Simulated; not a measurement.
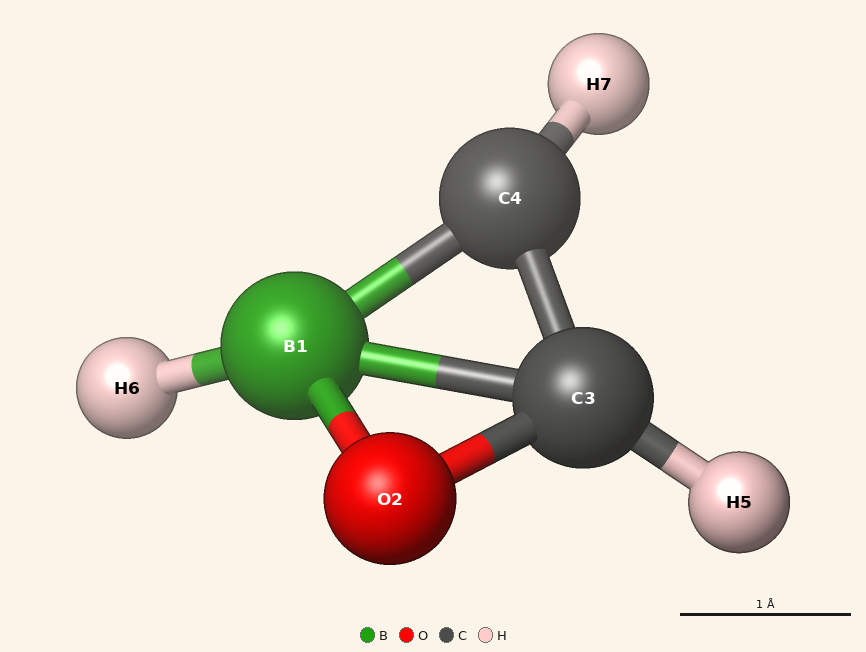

Orthographic view. Distant atoms are faded towards the background colour. The computed structure is the end point of a PBE-D4/def2-SVP optimisation. No frequency run is at hand to confirm it as a minimum.

Write a Z-matrix (Å, degrees) in the order of the atom numbers, with these reference atoms: 2 to 1; 3 to 2, 1; 4 to 3, 2, 1; 5 to 3, 4, 1; 6 to 1, 2, 3; 7 to 4, 3, 5.

```
B  
O    1   1.446
C    2   1.405   1    76.9
C    3   1.369   2   105.9   1    21.7
H    3   1.108   4   135.6   1   146.4
H    1   1.211   2   123.8   3   143.7
H    4   1.095   3   129.2   5    -1.4
```

Run time: the calculation behind this (7 atoms in its input) needed 28 s (wall time) on 2 threads of Intel Xeon Platinum 8259CL. The host was shared, and the program was a development build.
